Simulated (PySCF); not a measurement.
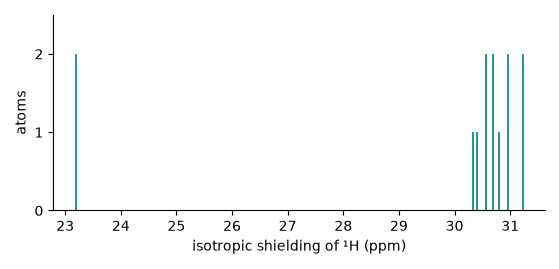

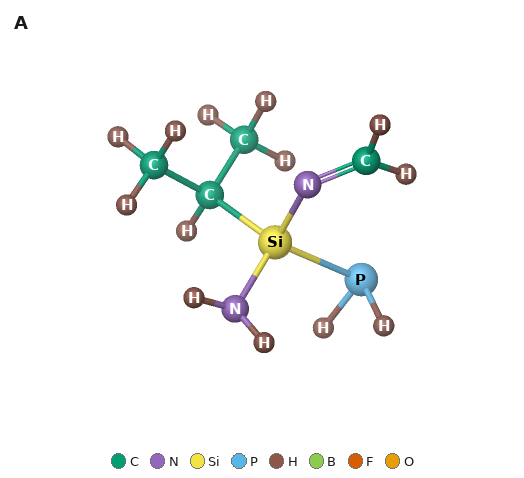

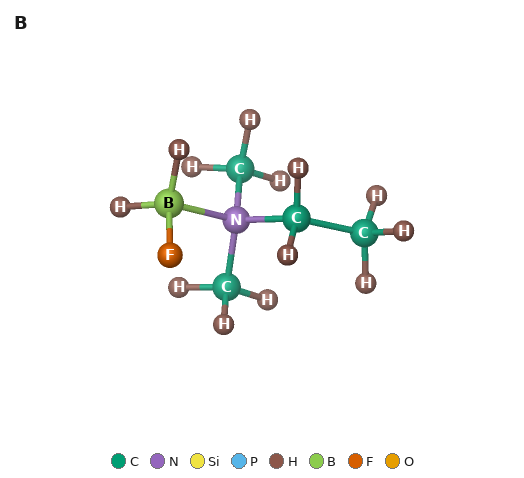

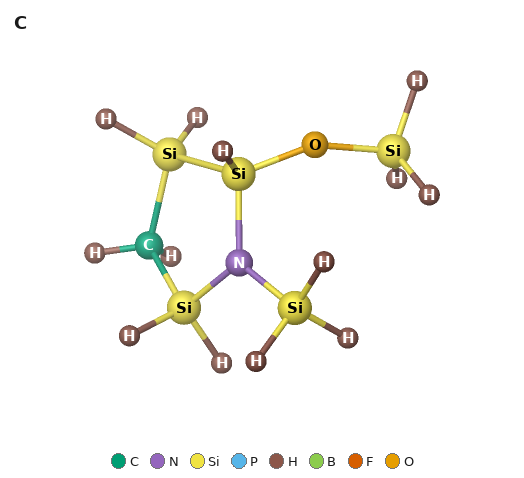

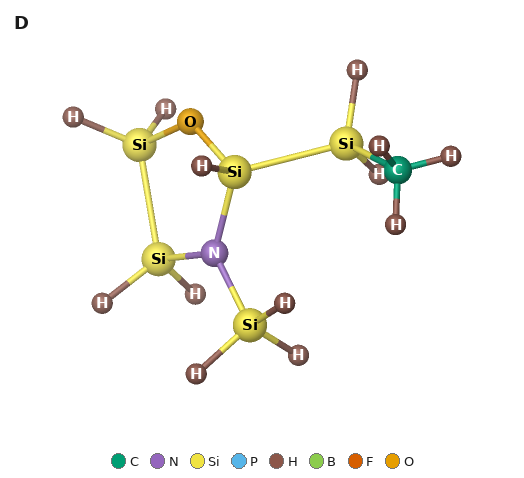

The sticks are computed shieldings of one of the molecules, for one fixed geometry (GFN2-xTB) with near-equal lines merged to their mean. Low shielding means a high chemical shift. Method: GIAO PBE0/pcSseg-1 NMR shielding, non-relativistic, gas phase (PySCF 2.14.0).

**Match the spectrum to a structure.**

A, `C=N[Si@](N)(P)C(C)C`. Its 13 H atoms give lines at 23.19 (2 atoms), 30.33, 30.41, 30.56 (2 atoms), 30.68 (2 atoms), 30.80, 30.96 (2 atoms), 31.22 (2 atoms) ppm.

The geometry is semi-empirical. Around B, P, Si such bond lengths and angles can be off by a tenth of an ångström or more and by several degrees, and values that hang on the shape move with them.

Run times: 4 timed runs behind this (PBE0/pcSseg-1 NMR shielding; inputs of 20 to 21 atoms) took 32 to 73 s of wall time each, on one thread of Arm Neoverse V1. The hosts were shared, so the times are rough.
